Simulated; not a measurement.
# AlHF2: nudged elastic band

System: AlHF2.
Method: RKS PBE-D4/def2-SVP.

It belongs to a series of runs on one base structure; here: band between the two ends. Figures and captions count atoms from 1; the log counts them from 0 in places.

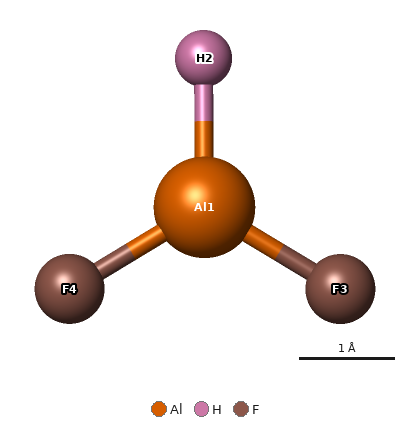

*The starting structure (ball-and-stick view, seen on its broad side; atoms are numbered from 1 in the order of the input). Sticks mark near contacts.*

Input:
```yaml
crystal:
  periodic: [false, false, false]
  atoms:
    - { symbol: Al, position_ang: [0.373596, 0.0, 0.254996] }
    - { symbol: H, position_ang: [0.318178, 0.0, 1.828535] }
    - { symbol: F, position_ang: [1.831517, 0.0, -0.558855] }
    - { symbol: F, position_ang: [-1.023692, 0.0, -0.658776] }
basis:
  gaussian: { orbitals: def2-SVP }
hamiltonian:
  xc: pbe
  dispersion: d4
neb:
  order_check: false
  images: 7
  f_tol: 0.05
  max_iterations: 60
  final_atoms:
    - { symbol: Al, position_ang: [-0.83603323, -0.00073589, 0.4329837] }
    - { symbol: H, position_ang: [1.67308571, 0.0002608, 1.31448066] }
    - { symbol: F, position_ang: [1.55248614, 0.00023756, 0.37906741] }
    - { symbol: F, position_ang: [-0.88993962, 0.00023753, -1.26063177] }
  initial_path:
    images:
      - { positions_ang: [[0.373596, 0.0, 0.254996], [0.318178, 0.0, 1.828535], [1.831517, 0.0, -0.558855], [-1.023692, 0.0, -0.658776]] }
      - { positions_ang: [[0.28034123, 0.0, 0.19099787], [0.51386521, 0.0, 1.7145601], [1.83832909, 0.0, -0.33310433], [-1.13293653, 0.0, -0.70655364]] }
      - { positions_ang: [[0.18708646, 0.0, 0.12699975], [0.70955242, 0.0, 1.60058519], [1.84514119, 0.0, -0.10735367], [-1.24218106, 0.0, -0.75433127]] }
      - { positions_ang: [[0.09383169, 0.0, 0.06300162], [0.90523962, 0.0, 1.48661029], [1.85195328, 0.0, 0.118397], [-1.3514256, 0.0, -0.80210891]] }
      - { positions_ang: [[0.00057692, 0.0, -0.0009965], [1.10092683, 0.0, 1.37263539], [1.85876538, 0.0, 0.34414766], [-1.46067013, 0.0, -0.84988655]] }
      - { positions_ang: [[-0.20857562, -0.00018397, 0.10749855], [1.24396655, 6.52e-05, 1.3580967], [1.78219557, 5.939e-05, 0.3528776], [-1.3179875, 5.938e-05, -0.95257285]] }
      - { positions_ang: [[-0.41772816, -0.00036795, 0.2159936], [1.38700627, 0.0001304, 1.34355802], [1.70562576, 0.00011878, 0.36160754], [-1.17530487, 0.00011876, -1.05525916]] }
      - { positions_ang: [[-0.6268807, -0.00055192, 0.32448865], [1.53004599, 0.0001956, 1.32901934], [1.62905595, 0.00017817, 0.37033747], [-1.03262224, 0.00017815, -1.15794546]] }
      - { positions_ang: [[-0.83603323, -0.00073589, 0.4329837], [1.67308571, 0.0002608, 1.31448066], [1.55248614, 0.00023756, 0.37906741], [-0.88993962, 0.00023753, -1.26063177]] }
```

Run as:
```bash
dft run input.yaml --threads 1 --pin off --max-ram 2048MiB --backend cpu --events-out ev --progress --plain --runs-dir out
```

What the program printed:
```
Engine: dft, x86_64-unknown-linux-gnu
Functional definition: PBE
  parameter kappa = 0.804
  parameter beta = 0.06672455060314922
  exchange = pbe_x(kappa = kappa, mu = beta*pi^2/3)
  correlation = pbe_c(beta = beta)
547 factors; their error is unknown
mean field evaluation 1: about -12030.9977 eV, gradient 5.1e1 eV
mean field evaluation 2: about -12011.0382 eV, gradient 1.2e2 eV
mean field evaluation 4: about -12035.1927 eV, gradient 2.1e0 eV
mean field evaluation 8: about -12035.1741 eV, gradient 3.0e-2 eV
mean field -12035.17408444 eV, -442.2844898691 hartree, gradient 5.7e-5 eV, S^2 0.000000; 0 other end points of the search recorded, 0 dependent functions left out
the calculation of the forces begins
reference -12035.17412029 eV, -442.2844911867 hartree; 16, 16 occupied and 35, 35 virtual orbitals, 547 factors
547 factors; their error is unknown
mean field evaluation 16: about -11980.0852 eV, gradient 1.7e2 eV
mean field -12032.98843653 eV, -442.2041687900 hartree, gradient 2.7e-5 eV, S^2 0.000000; 0 other end points of the search recorded, 0 dependent functions left out
[... from here on the field's lines of each further geometry are left out, up to the last ...]
NEB iter   1: max|band force component| = 8.603e0 eV/Å  barrier→ = 3.4015 eV  barrier← = 1.2240 eV  Δτ_max = 0.0711 Å  (216 SCF iters)
NEB iter   2: max|band force component| = 4.080e0 eV/Å  barrier→ = 3.1198 eV  barrier← = 0.9422 eV  Δτ_max = 0.1673 Å  (190 SCF iters)
NEB iter   3: max|band force component| = 1.212e0 eV/Å  barrier→ = 2.8400 eV  barrier← = 0.6624 eV  Δτ_max = 0.1741 Å  (200 SCF iters)
NEB iter   4: max|band force component| = 7.441e-1 eV/Å  barrier→ = 2.7890 eV  barrier← = 0.6114 eV  CI = image 5  Δτ_max = 0.2000 Å  (209 SCF iters)
NEB iter   5: max|band force component| = 5.773e-1 eV/Å  barrier→ = 2.7062 eV  barrier← = 0.5286 eV  CI = image 5  Δτ_max = 0.0958 Å  (202 SCF iters)
NEB iter   6: max|band force component| = 6.947e-1 eV/Å  barrier→ = 2.7407 eV  barrier← = 0.5632 eV  CI = image 5  Δτ_max = 0.0444 Å  (193 SCF iters)
NEB iter   7: max|band force component| = 9.802e-2 eV/Å  barrier→ = 2.7444 eV  barrier← = 0.5668 eV  CI = image 5  Δτ_max = 0.0203 Å  (190 SCF iters)
the calculation of the forces begins
reference -12032.95293761 eV, -442.2028642287 hartree; 16, 16 occupied and 35, 35 virtual orbitals, 547 factors
547 factors; their error is unknown
mean field evaluation 608: about -12032.4452 eV, gradient 2.8e0 eV
mean field -12032.43138070 eV, -442.1836973659 hartree, gradient 1.6e-5 eV, S^2 0.000000; 1 other end points of the search recorded, 0 dependent functions left out
the calculation of the forces begins
reference -12032.43141643 eV, -442.1836986787 hartree; 16, 16 occupied and 35, 35 virtual orbitals, 547 factors
NEB iter   8: max|band force component| = 3.517e-2 eV/Å  barrier→ = 2.7428 eV  barrier← = 0.5653 eV  CI = image 5  Δτ_max = 0.0000 Å  (365 SCF iters)
```

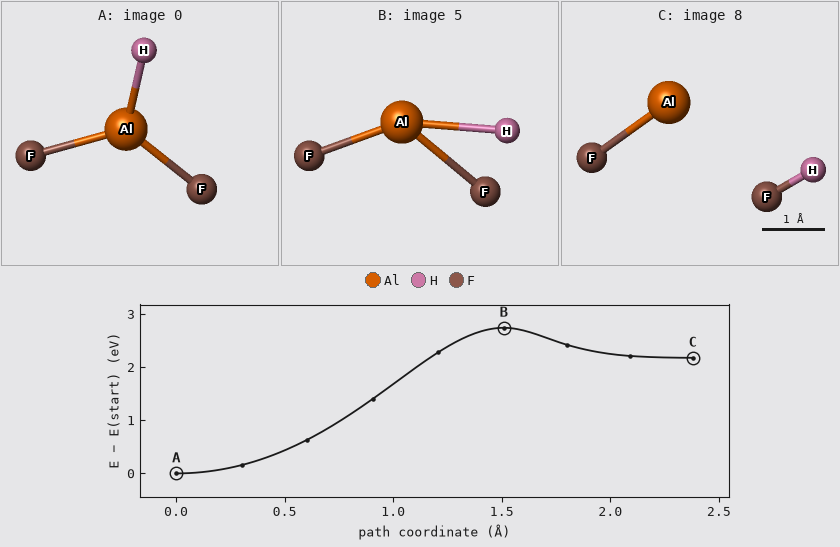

*Images of the last band (counted from 0; ball-and-stick, seen at a tilt) above the energy along the path; the line is a cubic interpolation that uses the forces.*

The highest image is number 5, 2.743 eV above the start and 0.565 eV above the end (the climbing image); the end lies 2.178 eV above the start. The path is 2.38 Å long. The band converged in 8 iterations.

```
Total energy: -12032.47201595 eV, -442.1851906835 hartree
Atom 0 at    -0.250351    -0.000017     0.421667 Å, force    -0.013888    -0.000000    -0.034370 eV/Å
Atom 1 at     1.217945     0.000015     1.337733 Å, force    -0.015630    -0.000000     0.004181 eV/Å
Atom 2 at     1.614470     0.000026     0.145788 Å, force     0.006693     0.000000    -0.011320 eV/Å
Atom 3 at    -1.082464    -0.000024    -1.039288 Å, force     0.022826     0.000000     0.041509 eV/Å
Dipole moment:     0.024756    -0.000001     0.249717 e Å
this run last wrote the band of iteration 8 to [file]
```

The last band as extended XYZ (Å, eV, eV/Å):
```
4
Properties=species:S:1:pos:R:3:forces:R:3 image=0 energy=-12035.21480
Al    0.3736    0.0000    0.2550    0.0036   0.0000  -0.0124
H     0.3182    0.0000    1.8285    0.0005   0.0000  -0.0008
F     1.8315    0.0000   -0.5589   -0.0186   0.0000   0.0074
F    -1.0237    0.0000   -0.6588    0.0146   0.0000   0.0058
4
Properties=species:S:1:pos:R:3:forces:R:3 image=1 energy=-12035.05782
Al    0.2605    0.0006    0.2568    0.3994  -0.0035  -0.0565
H     0.5217   -0.0002    1.8060   -0.6609   0.0012   0.2161
F     1.7759   -0.0002   -0.4221    0.2145   0.0010  -0.5239
F    -1.0585   -0.0002   -0.7748    0.0470   0.0012   0.3643
4
Properties=species:S:1:pos:R:3:forces:R:3 image=2 energy=-12034.58173
Al    0.1466    0.0000    0.2765    0.8435  -0.0001  -0.2407
H     0.7308    0.0000    1.7393   -1.2227   0.0000   0.7119
F     1.7078    0.0000   -0.2885    0.3895   0.0000  -1.0717
F    -1.0855    0.0000   -0.8613   -0.0102   0.0000   0.6005
4
Properties=species:S:1:pos:R:3:forces:R:3 image=3 energy=-12033.81347
Al    0.0284    0.0000    0.3170    1.2731   0.0000  -0.4971
H     0.9299    0.0000    1.6275   -1.4734   0.0001   1.3159
F     1.6450    0.0000   -0.1563    0.3053  -0.0001  -1.4766
F    -1.1037    0.0000   -0.9223   -0.1049   0.0000   0.6578
4
Properties=species:S:1:pos:R:3:forces:R:3 image=4 energy=-12032.93482
Al   -0.1021    0.0001    0.3740    1.2721  -0.0002  -0.4680
H     1.0982    0.0001    1.4829   -1.1459   0.0003   1.3415
F     1.6109   -0.0001   -0.0186   -0.0188  -0.0002  -1.3269
F    -1.1074    0.0000   -0.9724   -0.1074   0.0001   0.4534
4
Properties=species:S:1:pos:R:3:forces:R:3 image=5 energy=-12032.47198
Al   -0.2504    0.0000    0.4217   -0.0139   0.0000  -0.0344
H     1.2179    0.0000    1.3377   -0.0156   0.0000   0.0042
F     1.6145    0.0000    0.1458    0.0067   0.0000  -0.0113
F    -1.0825    0.0000   -1.0393    0.0228   0.0000   0.0415
4
Properties=species:S:1:pos:R:3:forces:R:3 image=6 energy=-12032.79042
Al   -0.4414   -0.0002    0.4464   -0.8304  -0.0002   0.1765
H     1.3327    0.0000    1.2562    0.6404   0.0002  -0.4669
F     1.6417    0.0002    0.2917    0.1146  -0.0001   0.5167
F    -1.0334    0.0000   -1.1285    0.0754   0.0001  -0.2263
4
Properties=species:S:1:pos:R:3:forces:R:3 image=7 energy=-12033.00173
Al   -0.6673   -0.0004    0.4514   -0.2250  -0.0001   0.0356
H     1.4831    0.0000    1.2819    0.1847   0.0001   0.0059
F     1.6529    0.0004    0.3439    0.0062   0.0000   0.0270
F    -0.9691    0.0001   -1.2113    0.0341   0.0000  -0.0684
4
Properties=species:S:1:pos:R:3:forces:R:3 image=8 energy=-12033.03724
Al   -0.8360   -0.0007    0.4330   -0.0042   0.0000   0.0018
H     1.6731    0.0003    1.3145    0.0078  -0.0001  -0.0019
F     1.5525    0.0002    0.3791   -0.0073   0.0001   0.0023
F    -0.8899    0.0002   -1.2606    0.0038   0.0000  -0.0022
```

Results in brief:

| quantity | value |
| --- | --- |
| outcome | converged |
| highest image above the start | 2.743 eV |
| highest image above the end | 0.565 eV |
| hardware | 1 thread of Intel Xeon (Granite Rapids), 64 GiB of memory available, shared host |
| wall time | 25 s |
| peak memory | 0.11 GiB |

Whether the highest image is a saddle point, and of what order, was not checked.
